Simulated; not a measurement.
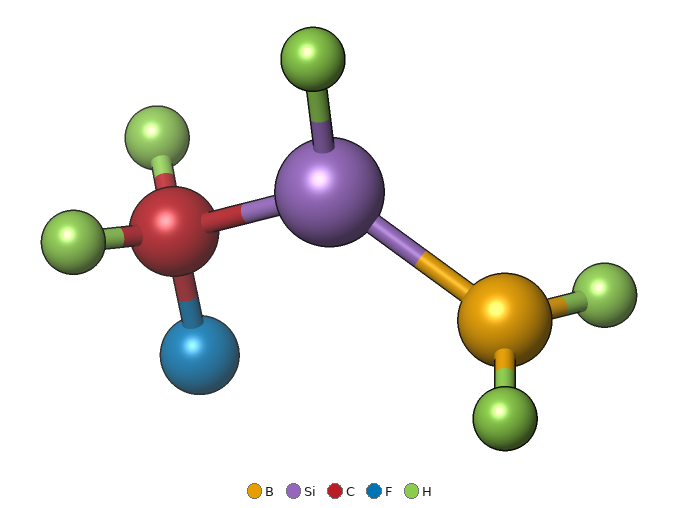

State: charge +1, singlet. The computed structure is the end point of a PBE0-D4/def2-TZVP optimisation. No frequency run is at hand to confirm it as a minimum. Method: RKS PBE0-D4/def2-TZVP.

Give the dispersion correction at this level.

Answer. −10.7 kJ/mol.

Time and hardware: the PBE0-D4/def2-TZVP run behind this (9 atoms in its input) took 71 s of wall time on 2 threads of AMD EPYC 7571. The host was shared with other jobs. The program was a development build.
